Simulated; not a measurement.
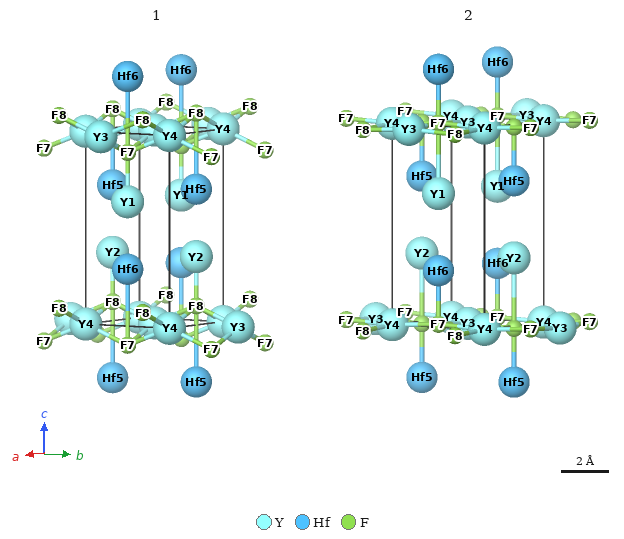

Two geometries of a crystal of Y$_{2}$HfF (a generated structure, set up in P4/nmm) (coarse preliminary run), drawn at one scale. One is the start of a relaxation, the other its converged end. A ball-and-stick model of the cell of the calculation, seen from a free direction.

Level of theory: DFT PBE, scalar-relativistic, plane waves, PAW. Settings: plane-wave cutoff 420 eV; k-point mesh 4 × 4 × 2; occupations gaussian; smearing width 0.1 eV; no spin polarisation; cell and atoms relaxed; force threshold 0.04 eV/Å; at most 70 steps.

**Which one is relaxed?**

Structure 2 is the relaxed one. The largest moves relative to the cell, 0.98 Å, are those of F7 and F8. F8 goes along −c. By element the largest moves are F 0.98 Å, Y 0.15 Å, Hf 0.13 Å. The volume changes by +26.5 %, with a = b 4.287 → 4.717 Å (+10.0 %), c 8.338 → 8.709 Å (+4.4 %). Among the contacts that change: Hf5–F8 3.287 → 2.321 Å, Y1–F7 2.133 → 3.051 Å, Y1–Hf6 2.918 → 3.337 Å, Y3–Y4 3.031 → 3.336 Å. Bond angles that change, for instance: F7–Y3–F7 137.9° → 174.3°, Y3–F7–Y3 137.9° → 174.3°, Y1–F7–Y3 111.1° → 87.2°. The space group stays P4/nmm (No. 129). After 13 accepted moves (18 points after the start) the energy has fallen by 3.080 eV per cell of the calculation. Largest force component: 1.4 eV/Å at the start, 0.011 eV/Å at the end. Pressure: 19.64 GPa at the start and 0.02 GPa at the end. The line search rejected the trial steps at points 8, 12, 16 of the run, counted from 0. The SCF was repeated twice at an unchanged geometry on a basis and grid sized afresh for the cell, which shifted the energy by 0.140 eV per cell of the calculation at most.

Limits of the set-up: the k-point mesh may be coarse for a cell with partly filled bands.

The PBE cell relaxation behind this (8 atoms in its input) took 54 s on one thread of AMD EPYC 9R45 (Zen 5), with a peak memory of 0.58 GiB. The command was `dft run input.yaml --threads 1 --pin off --max-ram 2560MiB --backend cpu --events-out ev --progress --plain --runs-dir out`. The host was shared with other jobs. The program was a development build.
